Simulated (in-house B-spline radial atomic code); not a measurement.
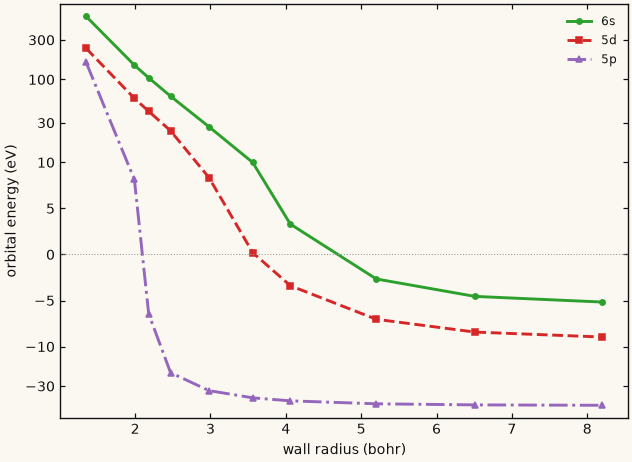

Atomic iridium (Ir) in the configuration [Xe] 4f14 5d7 6s2. It is put inside a hard spherical wall of varying radius. The calculation used an in-house B-spline radial code at this level: non-relativistic LDA (Slater, VWN5), spherical fractional occupations, point nucleus, hard spherical wall, basis-set limit. The runs are spin-unpolarised. The plot shows the outer orbital energies, on a scale that is linear within ±10 eV and logarithmic beyond.

How do the levels move, and do any cross?

The levels rise as the wall closes in: 6s goes from −5.16 eV at 8.2 bohr to 576.7 eV at 1.35 bohr and passes zero between 5.2 and 4.06 bohr. No two of the levels drawn cross. The fastest to rise is 6s (by 581.9 eV), the slowest 5p (by 211.5 eV): the wall presses hardest on the most extended orbitals.

Timing: 10 timed runs behind this took 0.07 to 0.08 s of wall time each (median 0.07 s), on one thread (processor not recorded).
